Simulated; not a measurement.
# Elastic response of random fluorite-type alloy of CaF2 and CdF2 (96 atoms), part 2 of 3

Aim: relax random fluorite-type alloy of CaF2 and CdF2 (96 atoms), then change its volume and shape to read moduli from the stress.

Kohn-Sham DFT, PBE, PAW (set soft_2), plane waves.

The cell: 24 Cd, 64 F and 8 Ca. The Brillouin zone is sampled at Γ only.

So far. Step 2 (Single point at the start): The r.m.s. force at the start is 0.86 eV/Å. Step 3 (Cell and atoms relaxed): The relaxation converged after 5 steps, with a largest force component of 0.0021 eV/Å.

### Step 4. Single point at the relaxed geometry

One more single point at the end of the walk gives the fuller output and checks the residual forces.

input.yaml

```yaml
crystal:
  lattice:
    - [10.98019, 0.00094, -0.00087]
    - [0.00094, 10.98003, 7.0e-05]
    - [-0.00087, 7.0e-05, 10.98003]
  atoms:
    - { symbol: Cd, position: [0.99893, 0.99857, 0.99939] }
    - { symbol: F, position: [0.12465, 0.12404, 0.12505] }
    - { symbol: F, position: [0.37465, 0.37396, 0.37465] }
    - { symbol: Cd, position: [0.99945, 0.24886, 0.24965] }
    - { symbol: F, position: [0.12475, 0.37329, 0.37431] }
    - { symbol: F, position: [0.37504, 0.12314, 0.12439] }
    [... 84 atom lines left out ...]
    - { symbol: Ca, position: [0.7498, 0.49881, 0.74976] }
    - { symbol: F, position: [0.8745, 0.62409, 0.87451] }
    - { symbol: F, position: [0.62454, 0.87409, 0.6247] }
    - { symbol: Cd, position: [0.75005, 0.74927, 0.49974] }
    - { symbol: F, position: [0.87444, 0.87356, 0.62486] }
    - { symbol: F, position: [0.62437, 0.62335, 0.8746] }
kpoints:
  mp_grid: { grid: [1, 1, 1] }
hamiltonian:
  xc: pbe
scf:
  occupations: { method: fermi_dirac, width: 0.025 }
output:
  forces: true
  stress: true
  populations: true
  dos:
    method: { smearing: { sigma: 0.15 } }
    de: 0.1
    projected: { site_lists: { Ca: [Ca], Cd: [Cd], F: [F] } }
  eigenvalues: true
  write_density: true
  write_potential: true
  volumetric_format: npy
```

Started as:

```
dft run input.yaml --threads 4 --pin off --max-ram 8192MiB --backend cpu --events-out ev --progress --plain --runs-dir out
```

Numbers of over 12 decimals in the logs are rounded to 6 here.

Log:

```text
[...]
Crystal: 96 atoms, lattice volume = 1323.783 Å³
Basis set: ecut = 420 eV, 25725 PW (Γ), exchange–correlation on 150×150×150 points (8 copies of the dense FFT grid, shifted against one another)
Bands: 605, of which v1, the nominal top of the filled ones, is band 504 counted from 1 (503 counted from 0)
Symmetry: 1 space group operations
[...]
k-points: 1
[...]
SCF iter   1: F=—  HF=-264450.161498 eV  |F-HF|=—  |Δ(HF+E_count)|=         —  Δρ=8.14e-4  dr2=1.06e-2  ethr=1.77e-3  ⟨swp⟩=6.0  Hψ=2220  notcnv=0  defer=61
[...]
SCF iter   8: F=-264450.167508 eV  HF=-264450.167508 eV  |F-HF|=5.30e-9  |Δ(HF+E_count)|=   3.47e-7  Δρ=2.01e-6  dr2=4.35e-8  ethr=9.92e-12  ⟨swp⟩=14.0  Hψ=4640  notcnv=0
SCF 1 converged in 8 iterations: F = -264450.167508 eV  dr2 = 4.35e-8
[...]
SCF converged after 8 iterations
Free energy (F): -264450.167508 eV
[...]
Internal energy: -264450.167508 eV  (E = F + TS)
E sigma→0 (E₀):  -264450.167508 eV
Fermi energy:    6.823839 eV
[...]
--- Forces (eV/Å), atoms counted from 1 ---
  atom   1  Cd    -0.00014503     0.00034911     0.00043788
  atom   2  F     -0.00084004    -0.00028304    -0.00065893
  atom   3  F     -0.00073680    -0.00092738    -0.00029343
  atom   4  Cd    -0.00001287     0.00057496    -0.00064823
  atom   5  F     -0.00033610     0.00044431     0.00035390
  atom   6  F     -0.00029025     0.00033466     0.00002046
  atom   7  Ca     0.00091321    -0.00082019    -0.00031676
  atom   8  F     -0.00002618    -0.00073083     0.00083863
  atom   9  F      0.00000485    -0.00058749     0.00044711
  atom  10  Ca     0.00030860    -0.00126507    -0.00022738
  atom  11  F      0.00012278     0.00148440    -0.00027842
  atom  12  F      0.00018587     0.00089713    -0.00052696
  atom  13  Cd    -0.00004020    -0.00072515     0.00114445
  atom  14  F     -0.00063802    -0.00048476    -0.00030484
[...]
atom  95  F      0.00073396     0.00048364     0.00040064
  atom  96  F      0.00057144     0.00077139    -0.00009557
  max |Σ_I F_I| component: 5.10e-5 eV/Å
--- Stress (GPa, compression-positive) ---
        0.038225       0.000596      -0.000280
        0.000596       0.036885      -0.000575
       -0.000280      -0.000575       0.038845
  P = ⅓ Tr σ = 0.0380 GPa (0.380 kbar)
--- Band table (eV) ---
[...]
--- Löwdin populations: 96 sites ---
  site symbol       q [e]
     0     Cd     18.4510
     1      F      7.7378
     2      F      7.7213
[...]
95      F      7.7210
  spilling = 0.004819 (of n_electrons = 1008.000000)
```

It took 34 s on 4 threads of Arm Neoverse V1, shared host; peak memory 2.2 GiB; 2.2 min of CPU time.

The run gave:

| Property | Result |
| --- | --- |
| free energy | -264450.1675 eV |
| free energy per atom | -2754.6892 eV/atom |
| SCF cycles | 8 |
| pressure | 0.03798 GPa |
| r.m.s. force component | 0.00062 eV/Å |
| longest force | 0.00267 eV/Å |
| Fermi energy | 6.824 eV |
| gap (highest filled to lowest empty level) | 3.494 eV |
| spilling of the projection | 0.004819 |

Löwdin charges by element (they lack the spilled electrons, 0.051 e an atom on average):

```csv
element,coordination,atoms,mean charge (e),spread,least,most
Ca,all,8,1.73,8.0e-4,1.73,1.73
Cd,all,24,1.55,3.0e-4,1.55,1.55
F,all,64,-0.721,0.0113,-0.754,-0.705
```

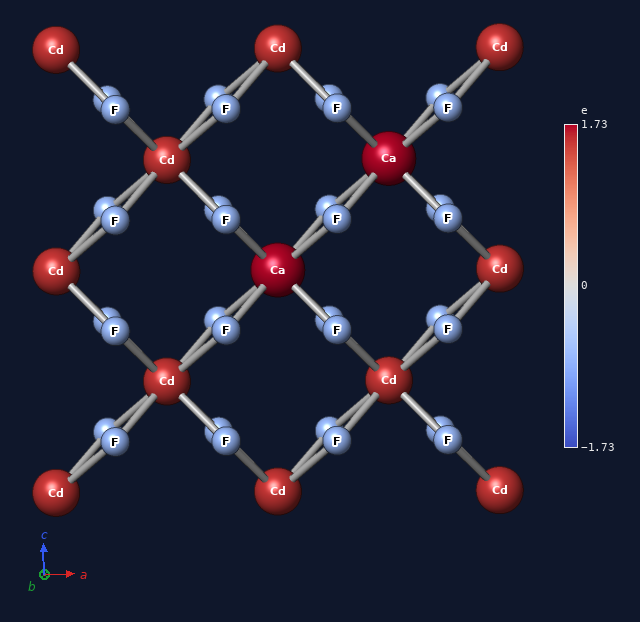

Atoms coloured by Löwdin charge. Drawn is a slice 4 Å thick, seen along the normal of the ac plane.

Charge against the make-up of the first shell:

```csv
Cd neighbours of F,atoms,mean charge (e)
1,1,-0.754
2,13,-0.738
3,35,-0.721
4,15,-0.706
```

Density of states as counts of states in windows of 1 eV (from the Fermi level), total and the larger projections:

```csv
from (eV),to (eV),total,F p,Cd d,Cd s
-18,-8,0.0,0.0,0.0,0.0
-8,-7,12.9,2.5,10.3,0.0
-7,-6,225.4,22.0,202.1,0.5
-6,-5,10.1,5.9,2.7,1.5
-5,-4,64.2,53.0,3.8,6.0
-4,-3,143.1,131.2,7.2,0.8
-3,-2,135.5,123.6,10.5,0.1
-2,-1,32.8,30.1,2.6,0.0
-1,1,0.0,0.0,0.0,0.0
1,2,2.0,0.1,0.0,1.3
2,3,0.0,0.0,0.0,0.0
3,4,10.8,1.8,0.0,7.5
4,5,20.0,3.9,0.0,14.6
```

Between -26 and -18 eV lie 176 more states.

The stored curve holds about 800 of the 1008 electrons; the rest, give or take the few that broadening carries across the Fermi level, lie in deeper levels below its range.

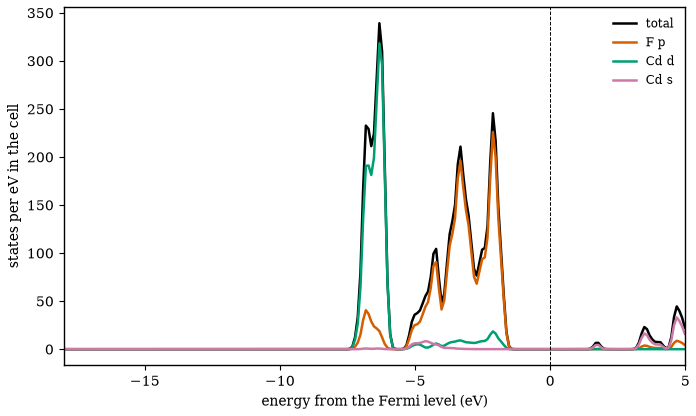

Total and projected density of states, with the broadening of the input.

The levels nearest the highest filled one (over half full), pooled over k-points and spins:

```csv
level less the highest filled one (eV),occupation
-0.0467,2
-0.0436,2
-0.0346,2
-0.0224,2
-0.0066,2
0,2
3.49,0
5.15,0
5.23,0
5.29,0
5.36,0
5.55,0
```

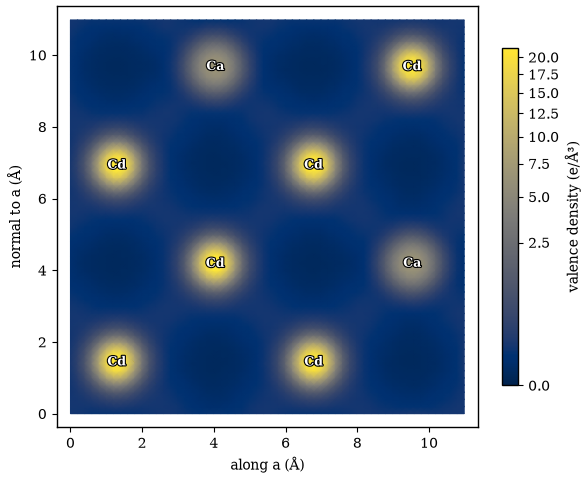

Valence density in the ac plane at fractional y = 0.248, with atoms of Cd and Ca within 0.2 Å of it. It is the smooth field of the valence electrons, not physical close to the nuclei. The map starts off the cell's origin, so that atoms lie inside it. The colour scale is stretched toward low values.

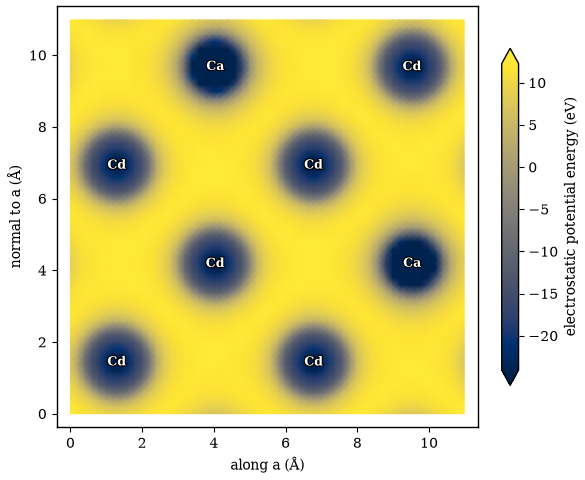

Electrostatic potential energy in the ac plane at fractional y = 0.248, with atoms of Cd and Ca within 0.2 Å of it. With pseudopotentials it is smooth inside the atoms' cores, unlike the true potential. The map starts off the cell's origin, so that atoms lie inside it.

Between filled and empty levels lie 3.49 eV at Γ alone; the mesh holds the band edges only if they fold onto it, so the gap at this level can be narrower or closed, while semilocal functionals tend to narrow gaps against experiment. Mean Löwdin charges: Ca +1.73, Cd +1.55, F -0.72 e (they miss 0.48 % of the electrons, so they add up to more than the cell's charge). The charge on F changes by +0.016 e for each Cd neighbour that takes the place of another kind, on average. The largest share in the top eV of filled states is F p (92 % of the projected weight), and in the lowest eV of empty states Cd s (68 % of the projected weight).

### Step 5. Volume -3 %

The relaxed cell is scaled evenly and the atoms are relaxed again; the stress at the end gives one point of P(V).

input.yaml, the sections that differ from step 4:

```yaml
crystal:
  lattice:
    - [10.86927, 0.00093, -0.00086]
    - [0.00093, 10.86911, 7.0e-05]
    - [-0.00086, 7.0e-05, 10.86911]
  atoms:
    [... the 96 atom lines of step 4 ...]
output:
  forces: true
  eigenvalues: true
  stress: true
relax:
  f_tol: 0.05
  max_steps: 70
# kpoints, hamiltonian, scf: as in step 4
```

Log:

```text
Warning: output.stress: scf.convergence.dr2_threshold = 1e-7 eV (the SCF's general default) is looser than the 9.6e-9 eV advised for a printed stress (1e-10 eV for each atom of the cell: 96). What an SCF threshold leaves in a stress goes as its square root, and in the free energy as the threshold itself, and one threshold admits the most on a small cell: [...]
[...]
Crystal: 96 atoms, lattice volume = 1284.069 Å³
Basis set: ecut = 420 eV, 25173 PW (Γ), exchange–correlation on 150×150×150 points (8 copies of the dense FFT grid, shifted against one another)
Bands: 605, of which v1, the nominal top of the filled ones, is band 504 counted from 1 (503 counted from 0)
Symmetry: 1 space group operations
[...]
k-points: 1
[...]
SCF iter   1: F=—  HF=-264449.841126 eV  |F-HF|=—  |Δ(HF+E_count)|=         —  Δρ=9.45e-4  dr2=1.31e-2  ethr=1.77e-3  ⟨swp⟩=6.0  Hψ=2221  notcnv=0  defer=61
[...]
SCF iter   5: F=-264449.845615 eV  HF=-264449.845616 eV  |F-HF|=1.06e-6  |Δ(HF+E_count)|=   4.00e-5  Δρ=3.19e-5  dr2=8.78e-6  ethr=6.26e-9  ⟨swp⟩=2.0  Hψ=847  notcnv=0  defer=94
SCF iter   6: F=-264449.845618 eV  HF=-264449.845618 eV  |F-HF|=1.80e-7  |Δ(HF+E_count)|=   2.03e-6  Δρ=1.43e-5  dr2=1.88e-6  ethr=8.71e-10  ⟨swp⟩=8.0  Hψ=2836  notcnv=0
SCF 1 converged in 6 iterations: F = -264449.845618 eV  dr2 = 1.88e-6
[...]
relax step   1: F+E_penalty+E_count = -264449.84561817 eV  Δ(F+E_penalty+E_count) = +0.000e0 eV  max|allowed force component| = 1.730e-2 eV/Å  Δτ_max = 0.0000 Å  (6 SCF iters, dr2 threshold 6.25e-5 eV, accepted)
[...]
SCF iter   4: F=-264449.845619 eV  HF=-264449.845619 eV  |F-HF|=2.36e-8  |Δ(HF+E_count)|=   4.36e-7  Δρ=1.72e-6  dr2=2.86e-8  ethr=9.92e-12  ⟨swp⟩=4.0  Hψ=1758  notcnv=0
SCF 2 converged in 4 iterations: F = -264449.845619 eV  dr2 = 2.86e-8
relax step   2: F+E_penalty+E_count = -264449.84561919 eV  Δ(F+E_penalty+E_count) = -1.028e-6 eV  max|allowed force component| = 1.726e-2 eV/Å  Δτ_max = 0.0000 Å  (4 SCF iters, accepted)
SCF converged after 4 iterations
Free energy (F): -264449.845619 eV
[...]
Internal energy: -264449.845619 eV  (E = F + TS)
E sigma→0 (E₀):  -264449.845619 eV
Fermi energy:    7.297666 eV
[...]
Σ components = -264449.845619   (vs F -264449.845619, Δ=0.00e0)
--- Forces (eV/Å), atoms counted from 1 ---
  atom   1  Cd     0.00515434     0.00033688     0.00195172
  atom   2  F      0.01361271    -0.00254175    -0.00306817
  atom   3  F      0.00873855     0.00562200     0.00734045
  atom   4  Cd     0.00135755    -0.00073976    -0.00088695
[...]
atom  96  F      0.00942859    -0.00664185    -0.00763810
  max |Σ_I F_I| component: 1.57e-5 eV/Å
--- Stress (GPa, compression-positive) ---
        2.977748       0.000658      -0.000456
        0.000658       2.975332      -0.000595
       -0.000456      -0.000595       2.978127
  P = ⅓ Tr σ = 2.9771 GPa (29.771 kbar)
--- Band table (eV) ---
[...]
--- Relaxed structure (2 steps of the walk, 2 accepted, 0 SCFs on fresh bases) ---
  F+E_penalty+E_count = -264449.84561919 eV   max|allowed force component| = 1.726e-2 eV/Å
  atoms:
    - { symbol: Cd, position: [0.99893, 0.998570, 0.999390] }
    - { symbol: F, position: [0.124650, 0.124040, 0.12505] }
    - { symbol: F, position: [0.374650, 0.373960, 0.37465] }
    - { symbol: Cd, position: [0.99945, 0.24886, 0.24965] }
[...]
- { symbol: F, position: [0.62437, 0.62335, 0.874600] }
```

Wall time 45 s (4 threads); peak memory 2.2 GiB.

The program notes that the SCF threshold is loose for the stress.

The relaxation converged after 2 steps, 1.0e-6 eV below its start, with a largest force component of 0.017 eV/Å.

Volume -3 %: the energy stands 0.322 eV above that of the reference, at a pressure of 2.98 GPa.

### Step 6. Volume +3 %

The relaxed cell is scaled to another volume.

input.yaml, the sections that differ from step 5:

```yaml
crystal:
  lattice:
    - [11.08891, 0.00095, -0.00088]
    - [0.00095, 11.08875, 7.0e-05]
    - [-0.00088, 7.0e-05, 11.08875]
  atoms:
    [... the 96 atom lines of step 4 ...]
# kpoints, hamiltonian, scf, output, relax: as in step 5
```

Log:

```text
[...]
Crystal: 96 atoms, lattice volume = 1363.497 Å³
Basis set: ecut = 420 eV, 26745 PW (Γ), exchange–correlation on 150×150×150 points (8 copies of the dense FFT grid, shifted against one another)
Bands: 605, of which v1, the nominal top of the filled ones, is band 504 counted from 1 (503 counted from 0)
Symmetry: 1 space group operations
[...]
k-points: 1
[...]
SCF iter   1: F=—  HF=-264449.900630 eV  |F-HF|=—  |Δ(HF+E_count)|=         —  Δρ=7.66e-4  dr2=7.82e-3  ethr=1.77e-3  ⟨swp⟩=5.0  Hψ=2036  notcnv=0  defer=89
[...]
SCF iter   5: F=-264449.909759 eV  HF=-264449.909757 eV  |F-HF|=1.41e-6  |Δ(HF+E_count)|=   5.09e-5  Δρ=3.07e-5  dr2=9.03e-6  ethr=5.95e-9  ⟨swp⟩=2.0  Hψ=794  notcnv=0  defer=94
SCF iter   6: F=-264449.909761 eV  HF=-264449.909762 eV  |F-HF|=5.46e-7  |Δ(HF+E_count)|=   4.64e-6  Δρ=1.61e-5  dr2=2.58e-6  ethr=8.95e-10  ⟨swp⟩=9.0  Hψ=2841  notcnv=0
SCF 1 converged in 6 iterations: F = -264449.909761 eV  dr2 = 2.58e-6
[...]
relax step   1: F+E_penalty+E_count = -264449.90976120 eV  Δ(F+E_penalty+E_count) = +0.000e0 eV  max|allowed force component| = 1.406e-2 eV/Å  Δτ_max = 0.0000 Å  (6 SCF iters, dr2 threshold 6.25e-5 eV, accepted)
[...]
SCF iter   4: F=-264449.909763 eV  HF=-264449.909763 eV  |F-HF|=4.35e-8  |Δ(HF+E_count)|=   5.44e-7  Δρ=1.79e-6  dr2=2.90e-8  ethr=9.92e-12  ⟨swp⟩=3.0  Hψ=2065  notcnv=0
SCF 2 converged in 4 iterations: F = -264449.909763 eV  dr2 = 2.90e-8
relax step   2: F+E_penalty+E_count = -264449.90976269 eV  Δ(F+E_penalty+E_count) = -1.484e-6 eV  max|allowed force component| = 1.406e-2 eV/Å  Δτ_max = 0.0000 Å  (4 SCF iters, accepted)
SCF converged after 4 iterations
Free energy (F): -264449.909763 eV
[...]
Internal energy: -264449.909763 eV  (E = F + TS)
E sigma→0 (E₀):  -264449.909763 eV
Fermi energy:    6.380925 eV
[...]
Σ components = -264449.909763   (vs F -264449.909763, Δ=0.00e0)
--- Forces (eV/Å), atoms counted from 1 ---
  atom   1  Cd    -0.00479659     0.00035607    -0.00089755
  atom   2  F     -0.01256923     0.00167282     0.00146952
  atom   3  F     -0.00858522    -0.00622116    -0.00655991
  atom   4  Cd    -0.00120792     0.00171989    -0.00042171
[...]
atom  96  F     -0.00676100     0.00680292     0.00605583
  max |Σ_I F_I| component: 2.55e-5 eV/Å
--- Stress (GPa, compression-positive) ---
       -2.418564       0.000675      -0.000256
        0.000675      -2.418997      -0.000541
       -0.000256      -0.000541      -2.417747
  P = ⅓ Tr σ = -2.4184 GPa (-24.184 kbar)
--- Band table (eV) ---
[...]
--- Relaxed structure (2 steps of the walk, 2 accepted, 0 SCFs on fresh bases) ---
  F+E_penalty+E_count = -264449.90976269 eV   max|allowed force component| = 1.406e-2 eV/Å
  atoms:
    - { symbol: Cd, position: [0.998930, 0.998570, 0.999390] }
    - { symbol: F, position: [0.124650, 0.12404, 0.12505] }
    - { symbol: F, position: [0.37465, 0.373960, 0.37465] }
    - { symbol: Cd, position: [0.999450, 0.248860, 0.24965] }
[...]
- { symbol: F, position: [0.624370, 0.623350, 0.8746] }
```

It took 49 s on 4 threads; peak memory 2.3 GiB.

The relaxation converged after 2 steps, 2.0e-6 eV below its start, with a largest force component of 0.014 eV/Å.

Volume +3 %: the energy stands 0.258 eV above that of the reference, at a pressure of -2.42 GPa.

### Step 7. Volume -6 %

The relaxed cell is scaled to another volume.

input.yaml, the sections that differ from step 6:

```yaml
crystal:
  lattice:
    - [10.75604, 0.00092, -0.00085]
    - [0.00092, 10.75588, 7.0e-05]
    - [-0.00085, 7.0e-05, 10.75588]
  atoms:
    [... the 96 atom lines of step 4 ...]
# kpoints, hamiltonian, scf, output, relax: as in step 6
```

Log:

```text
[...]
Crystal: 96 atoms, lattice volume = 1244.355 Å³
Basis set: ecut = 420 eV, 24291 PW (Γ), exchange–correlation on 144×144×144 points (8 copies of the dense FFT grid, shifted against one another)
Bands: 605, of which v1, the nominal top of the filled ones, is band 504 counted from 1 (503 counted from 0)
Symmetry: 1 space group operations
[...]
k-points: 1
[...]
SCF iter   1: F=—  HF=-264448.648386 eV  |F-HF|=—  |Δ(HF+E_count)|=         —  Δρ=1.05e-3  dr2=1.41e-2  ethr=1.77e-3  ⟨swp⟩=6.0  Hψ=2206  notcnv=0  defer=59
[...]
SCF iter   5: F=-264448.667701 eV  HF=-264448.667701 eV  |F-HF|=7.52e-8  |Δ(HF+E_count)|=   3.23e-5  Δρ=3.20e-5  dr2=8.56e-6  ethr=6.43e-9  ⟨swp⟩=2.0  Hψ=843  notcnv=0  defer=93
SCF iter   6: F=-264448.667703 eV  HF=-264448.667703 eV  |F-HF|=8.17e-8  |Δ(HF+E_count)|=   2.64e-6  Δρ=1.48e-5  dr2=1.84e-6  ethr=8.49e-10  ⟨swp⟩=9.0  Hψ=2706  notcnv=0
SCF 1 converged in 6 iterations: F = -264448.667703 eV  dr2 = 1.84e-6
[...]
relax step   1: F+E_penalty+E_count = -264448.66770340 eV  Δ(F+E_penalty+E_count) = +0.000e0 eV  max|allowed force component| = 3.749e-2 eV/Å  Δτ_max = 0.0000 Å  (6 SCF iters, dr2 threshold 6.25e-5 eV, accepted)
[...]
SCF iter   4: F=-264448.667704 eV  HF=-264448.667704 eV  |F-HF|=3.07e-8  |Δ(HF+E_count)|=   4.68e-7  Δρ=1.63e-6  dr2=3.05e-8  ethr=9.92e-12  ⟨swp⟩=4.0  Hψ=1792  notcnv=0
SCF 2 converged in 4 iterations: F = -264448.667704 eV  dr2 = 3.05e-8
relax step   2: F+E_penalty+E_count = -264448.66770444 eV  Δ(F+E_penalty+E_count) = -1.041e-6 eV  max|allowed force component| = 3.745e-2 eV/Å  Δτ_max = 0.0000 Å  (4 SCF iters, accepted)
SCF converged after 4 iterations
Free energy (F): -264448.667704 eV
[...]
Internal energy: -264448.667704 eV  (E = F + TS)
E sigma→0 (E₀):  -264448.667704 eV
Fermi energy:    7.805398 eV
[...]
Σ components = -264448.667704   (vs F -264448.667704, Δ=0.00e0)
--- Forces (eV/Å), atoms counted from 1 ---
  atom   1  Cd     0.01110315     0.00032211     0.00365248
  atom   2  F      0.03128998    -0.00508252    -0.00578763
  atom   3  F      0.02009488     0.01365175     0.01658547
  atom   4  Cd     0.00288254    -0.00221013    -0.00117276
[...]
atom  96  F      0.02004538    -0.01567428    -0.01678711
  max |Σ_I F_I| component: 5.91e-5 eV/Å
--- Stress (GPa, compression-positive) ---
        6.457162       0.000762      -0.000704
        0.000762       6.453554      -0.000540
       -0.000704      -0.000540       6.457282
  P = ⅓ Tr σ = 6.4560 GPa (64.560 kbar)
--- Band table (eV) ---
[...]
--- Relaxed structure (2 steps of the walk, 2 accepted, 0 SCFs on fresh bases) ---
  F+E_penalty+E_count = -264448.66770444 eV   max|allowed force component| = 3.745e-2 eV/Å
  atoms:
    - { symbol: Cd, position: [0.998930, 0.998570, 0.999390] }
    - { symbol: F, position: [0.124650, 0.124040, 0.125050] }
    - { symbol: F, position: [0.374650, 0.373960, 0.374650] }
    - { symbol: Cd, position: [0.999450, 0.248860, 0.249650] }
[...]
- { symbol: F, position: [0.624370, 0.623350, 0.874600] }
```

The job ended after 47 s (4 threads; peak memory 2 GiB; 3 min of CPU time).

The relaxation converged after 2 steps, 1.0e-6 eV below its start, with a largest force component of 0.037 eV/Å.

Volume -6 %: the energy stands 1.50 eV above that of the reference, at a pressure of 6.46 GPa.

### Step 8. Volume +6 %

The relaxed cell is scaled to another volume.

Input and log are left out; they have the form of those shown for this kind of step.

Elapsed: 54 s, on 4 threads of Arm Neoverse V1, shared host; peak memory 2.3 GiB; 3.5 min of CPU time.

The relaxation converged after 2 steps, 1.0e-6 eV below its start, with a largest force component of 0.025 eV/Å.

Volume +6 %: the energy stands 1.13 eV above that of the reference, at a pressure of -4.49 GPa.

### Step 9. Volume -10 %

The relaxed cell is scaled to another volume.

Input and log are left out; they have the form of those shown for this kind of step.

The job ended after 52 s (4 threads of Arm Neoverse V1, shared host; peak memory 2 GiB; 3.3 min of CPU time).

The relaxation converged after 2 steps, 0.0102 eV below its start, with a largest force component of 0.013 eV/Å.

Volume -10 %: the energy stands 4.55 eV above that of the reference, at a pressure of 12.1 GPa.

[end of part 2 of 3]

[Logs are printed without paths, hosts, clocks, repeated set-up lines and the standing remarks that a program may print on its own settings, such as how far it seeks lower states.]

[Hosts, paths, dates, database ids (printed as entryN), source tags and the programs' standing remarks are cut or masked in the printed files.]
